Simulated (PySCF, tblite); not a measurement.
**C₃H₁₄GeN₂Si₂: geometry, infrared bands and NMR shifts**

Aim: predict the infrared bands and NMR shifts of C₃H₁₄GeN₂Si₂ (`C=C[Si@H]([SiH2]N)[N](C)[GeH3]`).

The runs use tblite 0.8.0 and PySCF 2.14.0, with density-fitted response routines of our own; the level of theory stands in each step. All values are computed, except where a source is named. Atoms are numbered from 0 throughout.

### Step 1. The molecule as given

22 atoms, charge 0, multiplicity 1; geometry from: force field or distance geometry start.

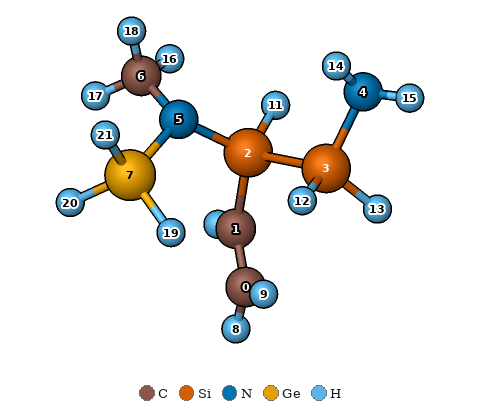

The starting geometry (carbon brown, silicon orange, nitrogen blue, germanium amber, hydrogen blue), atoms numbered.

### Step 2. Geometry optimisation with GFN2-xTB

Job settings and geometry (Å):

```
{"job": {"kind": "relax", "xc": "GFN2-xTB", "basis": "xTB"}, "charge": 0, "multiplicity": 1}
C     -1.161500    -2.486700    -0.513200
C     -0.754800    -1.867300     0.578000
Si    -0.450500    -0.079500     0.667700
Si    -1.785800     0.952800    -0.810000
N     -2.032300     2.671500    -0.338200
N      1.204100     0.414300     0.424500
C      2.022000     0.467800     1.597100
Ge     2.036400    -0.263000    -1.061500
H     -1.301700    -3.574400    -0.426800
H     -1.375800    -1.967500    -1.438800
H     -0.563100    -2.451600     1.507700
H     -0.899800     0.364400     2.004800
H     -1.284700     0.898800    -2.174300
H     -3.101000     0.289600    -0.748900
H     -1.257000     3.288400    -0.633000
H     -2.907900     3.048800    -0.716500
H      1.405300     0.465700     2.529200
H      2.741200    -0.349600     1.707700
H      2.545900     1.450700     1.594700
H      1.038100    -0.653500    -2.179100
H      2.936500    -1.464700    -0.749100
H      2.936100     0.864500    -1.624700
```

Run with:

```console
> OMP_NUM_THREADS=1 python probes_run.py task.json out
```

One launch serves the whole session: the jobs run in the order shown.

Output:

```text
step      E/eV     max force
  0    -673.34850    1.842
  1    -673.54764    0.826
  2    -673.62821    0.589
  3    -673.67369    0.691
  4    -673.71569    0.573
  5    -673.74294    0.455
  6    -673.76221    0.354
  7    -673.78171    0.283
  8    -673.79980    0.305
  9    -673.81426    0.264
 10    -673.82357    0.221
 11    -673.83049    0.190
 12    -673.83734    0.193
 13    -673.84352    0.203
 14    -673.84800    0.125
 15    -673.85094    0.120
 16    -673.85293    0.098
 17    -673.85464    0.083
 18    -673.85654    0.088
 19    -673.85890    0.121
 20    -673.86154    0.140
 21    -673.86391    0.115
 22    -673.86584    0.089
 23    -673.86766    0.096
 24    -673.86964    0.104
 25    -673.87162    0.113
 26    -673.87327    0.092
 27    -673.87469    0.084
 28    -673.87625    0.083
 29    -673.87811    0.102
 30    -673.88001    0.097
 31    -673.88161    0.085
 32    -673.88289    0.091
 33    -673.88424    0.090
 34    -673.88598    0.124
 35    -673.88773    0.104
 36    -673.88921    0.089
 37    -673.89030    0.110
 38    -673.89163    0.115
 39    -673.89362    0.108
 40    -673.89592    0.077
 41    -673.89741    0.112
 42    -673.89820    0.078
 43    -673.89912    0.085
 44    -673.90004    0.075
 45    -673.90106    0.061
 46    -673.90175    0.060
 47    -673.90245    0.064
 48    -673.90318    0.065
 49    -673.90408    0.075
 50    -673.90497    0.060
 51    -673.90570    0.057
 52    -673.90628    0.053
 53    -673.90687    0.053
 54    -673.90753    0.055
 55    -673.90813    0.045
 56    -673.90862    0.050
 57    -673.90908    0.046
 58    -673.90964    0.053
 59    -673.91027    0.062
 60    -673.91075    0.059
 61    -673.91118    0.045
 62    -673.91141    0.038
 63    -673.91165    0.041
 64    -673.91188    0.035
 65    -673.91219    0.046
 66    -673.91251    0.054
 67    -673.91286    0.052
 68    -673.91322    0.049
 69    -673.91361    0.051
 70    -673.91400    0.045
 71    -673.91436    0.045
 72    -673.91473    0.042
 73    -673.91513    0.046
 74    -673.91554    0.054
 75    -673.91589    0.045
 76    -673.91616    0.031
 77    -673.91641    0.041
 78    -673.91665    0.055
 79    -673.91687    0.055
 80    -673.91709    0.034
 81    -673.91731    0.035
 82    -673.91762    0.045
 83    -673.91797    0.058
 84    -673.91846    0.053
 85    -673.91881    0.036
 86    -673.91902    0.025
 87    -673.91918    0.029
 88    -673.91940    0.045
 89    -673.91971    0.048
 90    -673.91998    0.032
 91    -673.92013    0.027
 92    -673.92022    0.027
 93    -673.92032    0.022
 94    -673.92048    0.017
 95    -673.92061    0.021
 96    -673.92076    0.024
 97    -673.92091    0.030
 98    -673.92108    0.031
 99    -673.92125    0.023
100    -673.92139    0.024
101    -673.92151    0.023
102    -673.92166    0.026
103    -673.92180    0.029
104    -673.92191    0.026
105    -673.92199    0.020
106    -673.92207    0.020
107    -673.92221    0.029
108    -673.92238    0.043
109    -673.92254    0.035
110    -673.92265    0.022
111    -673.92274    0.023
112    -673.92284    0.029
113    -673.92297    0.037
114    -673.92313    0.026
115    -673.92324    0.023
116    -673.92334    0.029
117    -673.92347    0.043
118    -673.92366    0.049
119    -673.92386    0.034
120    -673.92401    0.029
121    -673.92414    0.025
122    -673.92425    0.033
123    -673.92438    0.032
124    -673.92451    0.027
125    -673.92467    0.036
126    -673.92487    0.035
127    -673.92512    0.038
128    -673.92531    0.033
129    -673.92544    0.031
130    -673.92553    0.023
131    -673.92561    0.018
132    -673.92567    0.017
133    -673.92572    0.014
134    -673.92575    0.016
135    -673.92580    0.015
136    -673.92586    0.017
137    -673.92592    0.014
138    -673.92596    0.011
139    -673.92598    0.013
140    -673.92602    0.015
141    -673.92607    0.018
142    -673.92612    0.016
143    -673.92617    0.018
144    -673.92622    0.017
145    -673.92630    0.020
146    -673.92642    0.022
147    -673.92657    0.026
148    -673.92672    0.022
149    -673.92682    0.020
150    -673.92691    0.022
151    -673.92701    0.019
152    -673.92709    0.024
153    -673.92717    0.024
154    -673.92725    0.018
155    -673.92735    0.017
156    -673.92743    0.018
157    -673.92749    0.015
158    -673.92753    0.017
159    -673.92756    0.017
160    -673.92760    0.015
161    -673.92765    0.016
162    -673.92771    0.015
163    -673.92776    0.023
164    -673.92783    0.029
165    -673.92791    0.029
166    -673.92800    0.027
167    -673.92810    0.027
168    -673.92820    0.019
169    -673.92830    0.020
170    -673.92839    0.031
171    -673.92843    0.034
172    -673.92855    0.028
173    -673.92864    0.022
174    -673.92877    0.018
175    -673.92888    0.022
176    -673.92903    0.025
177    -673.92918    0.025
178    -673.92938    0.023
179    -673.92952    0.020
180    -673.92965    0.021
181    -673.92976    0.022
182    -673.92989    0.026
183    -673.93004    0.027
184    -673.93021    0.024
185    -673.93037    0.030
186    -673.93052    0.032
187    -673.93068    0.032
188    -673.93087    0.031
189    -673.93104    0.078
190    -673.93140    0.049
191    -673.93186    0.052
192    -673.93313    0.067
193    -673.93408    0.118
194    -673.93559    0.096
195    -673.93590    0.216
196    -673.93819    0.098
197    -673.93777    0.156
198    -673.93991    0.053
199    -673.93997    0.119
200    -673.94117    0.053
201    -673.94207    0.062
202    -673.94348    0.094
203    -673.94433    0.064
204    -673.94502    0.062
205    -673.94613    0.079
206    -673.94683    0.094
207    -673.94772    0.074
208    -673.94873    0.074
209    -673.94949    0.068
210    -673.95060    0.068
211    -673.95177    0.104
212    -673.95254    0.147
213    -673.95435    0.084
214    -673.95550    0.057
215    -673.95643    0.079
216    -673.95723    0.081
217    -673.95799    0.089
218    -673.95869    0.071
219    -673.95935    0.068
220    -673.95975    0.052
221    -673.96017    0.043
222    -673.96040    0.036
223    -673.96073    0.042
224    -673.96107    0.047
225    -673.96130    0.032
226    -673.96151    0.036
227    -673.96169    0.028
228    -673.96187    0.029
229    -673.96205    0.033
230    -673.96224    0.029
231    -673.96242    0.028
232    -673.96258    0.029
233    -673.96271    0.026
234    -673.96282    0.021
235    -673.96293    0.021
236    -673.96306    0.038
237    -673.96321    0.043
238    -673.96338    0.043
239    -673.96357    0.034
240    -673.96375    0.031
241    -673.96390    0.026
242    -673.96401    0.032
243    -673.96410    0.027
244    -673.96417    0.024
245    -673.96425    0.020
246    -673.96433    0.022
247    -673.96442    0.021
248    -673.96450    0.017
249    -673.96457    0.015
250    -673.96461    0.013
251    -673.96465    0.016
252    -673.96469    0.020
253    -673.96473    0.017
254    -673.96477    0.010
255    -673.96479    0.009
```

It took 4.8 s on 1 thread of Arm Neoverse N1, shared host; peak memory 0.18 GiB.

Step by step: (not every step is listed)

```
step  energy from step 0 (eV)  largest force (eV/Å)
   0                   0.0000                1.8418
   1                  -0.1991                0.8260
   2                  -0.2797                0.5889
   3                  -0.3252                0.6910
   4                  -0.3672                0.5727
   5                  -0.3944                0.4547
   6                  -0.4137                0.3539
   7                  -0.4332                0.2827
   8                  -0.4513                0.3054
  32                  -0.5344                0.0906
  56                  -0.5601                0.0501
  80                  -0.5686                0.0342
 104                  -0.5734                0.0256
 128                  -0.5768                0.0328
 152                  -0.5786                0.0237
 176                  -0.5805                0.0251
 200                  -0.5927                0.0528
 224                  -0.6126                0.0471
 248                  -0.6160                0.0172
 250                  -0.6161                0.0133
 251                  -0.6162                0.0162
 252                  -0.6162                0.0197
 253                  -0.6162                0.0166
 254                  -0.6163                0.0103
 255                  -0.6163                0.0088
```

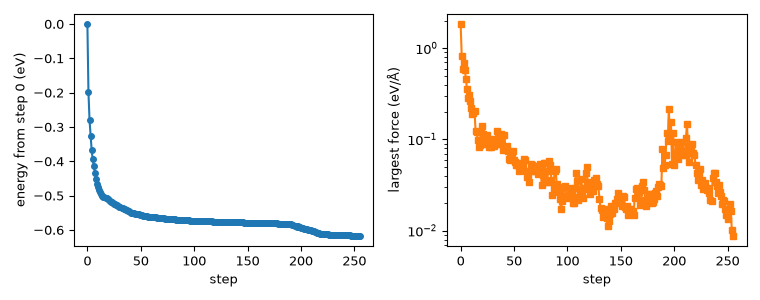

Energy and largest force along the relaxation.

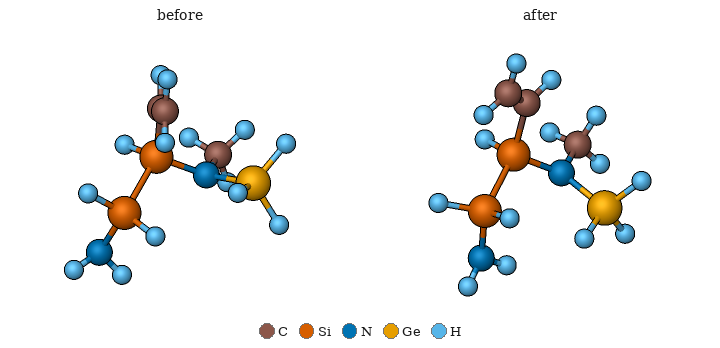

The geometry before (left) and after (right).

Close pairs (by a distance rule), those that changed most:

```
   bond  before (Å)  after (Å)  change (Å)
 C1–Si2       1.816      1.895      +0.079
 Si3–N4       1.799      1.722      -0.077
Ge7–H19       1.549      1.492      -0.057
Si2–Si3       2.243      2.297      +0.054
Ge7–H21       1.549      1.505      -0.043
 C1–H10       1.115      1.086      -0.029
 C6–H16       1.118      1.089      -0.028
Si3–H12       1.454      1.482      +0.027
```

The next job starts from the end point, and lists it.

### Step 3. Infrared spectrum with GFN2-xTB

Job settings and geometry (Å):

```
{"job": {"kind": "ir", "xc": "GFN2-xTB", "basis": "xTB"}, "charge": 0, "multiplicity": 1}
C     -1.558417    -2.770439     0.037014
C     -0.590886    -2.055895     0.589318
Si    -0.551300    -0.162880     0.654130
Si    -1.863837     0.770102    -0.984346
N     -1.576853     2.468049    -0.966541
N      1.095520     0.412428     0.531667
C      1.971068     0.147184     1.658450
Ge     1.989554     0.640117    -1.040872
H     -1.551535    -3.850587     0.015001
H     -2.413708    -2.296318    -0.419455
H      0.245725    -2.589095     1.029922
H     -0.903668     0.201026     2.046187
H     -1.680903     0.154847    -2.319916
H     -3.300817     0.657368    -0.709105
H     -0.631659     2.800723    -0.857507
H     -2.090493     3.077040    -1.582862
H      1.439985     0.322392     2.593467
H      2.341420    -0.883779     1.664441
H      2.838053     0.812422     1.620882
H      1.028704     1.028959    -2.113398
H      2.753608    -0.592845    -1.453593
H      3.000032     1.728565    -0.795302
```

Output:

```text
mode    cm-1     km/mol
  1      24.6      0.06
  2      30.8      0.09
  3      46.5      0.59
  4      80.7      0.23
  5      81.5      0.81
  6     103.0      0.92
  7     132.9      0.82
  8     157.9      0.67
  9     161.8      0.50
 10     216.5      9.20
 11     233.2      6.25
 12     236.5     11.40
 13     270.2      2.56
 14     322.0      6.46
 15     402.6      3.00
 16     435.8     21.13
 17     476.8     43.10
 18     487.6    166.86
 19     521.5     16.82
 20     537.7     95.32
 21     569.7     57.54
 22     590.6     40.89
 23     631.9    271.59
 24     677.3    220.35
 25     704.9    176.04
 26     718.7    110.62
 27     769.9    462.46
 28     808.3    175.01
 29     822.4     97.19
 30     839.3    307.69
 31     846.6    245.58
 32     867.0      6.74
 33     898.3    151.11
 34     918.4     12.50
 35    1002.3      6.49
 36    1026.7     11.13
 37    1090.2     42.61
 38    1118.5     63.27
 39    1155.9     64.15
 40    1269.9      2.89
 41    1420.5      1.90
 42    1426.7      0.44
 43    1491.2      5.07
 44    1503.1      1.38
 45    1518.9     41.90
 46    1666.1     12.42
 47    1906.1    209.69
 48    1963.3    458.61
 49    2064.9    307.83
 50    2071.5    146.53
 51    2088.0    753.76
 52    2210.3    324.17
 53    2894.2     57.73
 54    2939.1     53.75
 55    2990.1     38.00
 56    3003.6     50.69
 57    3063.0     46.12
 58    3087.9     59.08
 59    3458.7      1.71
 60    3495.9      2.98
```

Wall time 2.2 s (1 thread of Arm Neoverse N1, shared host); peak memory 0.18 GiB.

Which atoms move in the most intense modes:

```
cm⁻¹  km/mol                         atoms
 632   271.6             H11 65 %, C1 11 %
 770   462.5  H19 33 %, H21 29 %, H20 14 %
 839   307.7   N5 25 %, H20 23 %, H21 14 %
 847   245.6            H12 37 %, H13 31 %
1963   458.6            H21 69 %, H20 28 %
2065   307.8            H19 45 %, H12 44 %
2088   753.8            H11 61 %, H12 26 %
2210   324.2                      H13 96 %
```

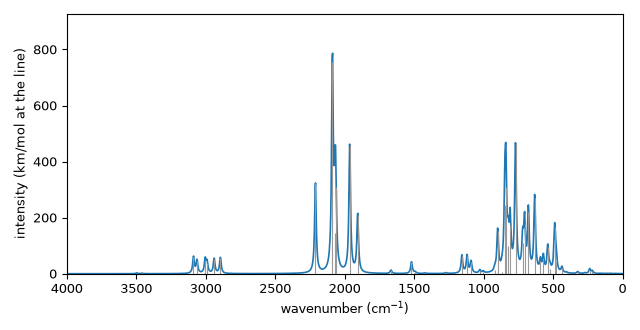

The infrared spectrum from these modes, unscaled. Lines are broadened to a width of 14 cm⁻¹ (Lorentzian).

(Part 1 of 2 ends here.)
